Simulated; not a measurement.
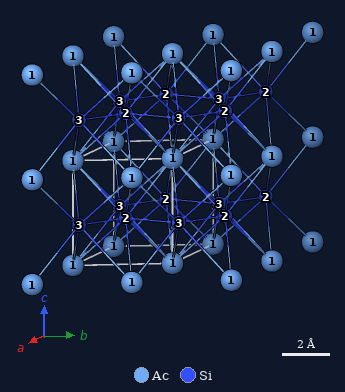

This is the input geometry for a relaxation of crystalline AcSi₂ (built on the AlB2 type) (coarse preliminary run). Style: ball-and-stick. Shown: the cell of the calculation, repeated 2 × 2 × 2 with one cell outlined, slightly off an axis.

Case: volume 25.095 Å^3/atom.

Level of theory: DFT PBE, scalar-relativistic, plane waves, PAW.

The input:
```yaml
crystal:
  lattice:
    - [4.3301320642, 0.0, 0.0]
    - [-2.1650660321, 3.7500043693, 0.0]
    - [0.0, 0.0, 4.636304862]
  atoms:
    - { symbol: Ac, position: [0.0, 0.0, 0.0] }
    - { symbol: Si, position: [0.3333333333, 0.6666666667, 0.5] }
    - { symbol: Si, position: [0.6666666667, 0.3333333333, 0.5] }
basis:
  ecutwfc: 600
  ecutrho_ratio: 5
kpoints:
  mp_grid: { grid: [6, 6, 4] }
hamiltonian:
  xc: pbe
scf:
  occupations: { method: gaussian, width: 0.05 }
output:
  forces: true
  stress: true
  eigenvalues: true
relax:
  f_tol: 0.04
  max_steps: 40
  cell: { stress_tol: 0.4, fix: [volume] }
```

Launched with:
```bash
dft run input.yaml --threads 2 --pin off --max-ram 3072MiB --backend cpu --events-out ev --progress --plain --runs-dir out
```

Predict the outcome.

Answer. No atom moves by more than 0.005 Å relative to the cell. The drawn cell changes at constant volume: a = b 4.330 → 4.319 Å (−0.3 %), c 4.636 → 4.660 Å (+0.5 %). Near-neighbour distances that change, for instance: Si2–Si3 2.500 → 2.494 Å. The space group stays P6/mmm (No. 191). Over 1 accepted move (2 points after the start) the energy falls by 0.4 meV per atom. All forces vanish by symmetry, so only the cell relaxes. The pressure goes from −3.72 to −3.76 GPa. At 1 point the geometry stayed and the basis and grid were re-selected for the new cell (energy shift of less than 0.05 meV per atom at most each time).

Final geometry:

```
CELL_PARAMETERS angstrom
4.31896 0.00000 0.00000
-2.15948 3.74033 0.00000
0.00000 0.00000 4.66032
ATOMIC_POSITIONS crystal
Ac 0.00000 0.00000 0.00000
Si 0.33333 0.66667 0.50000
Si 0.66667 0.33333 0.50000
```

Run time: a run of the PBE fixed-volume relaxation behind this (3 atoms in its input) took 3.9 s (wall time) on 2 threads of Intel Xeon 6975P-C (Granite Rapids). The host was shared, so the time is rough. The program was a development build.
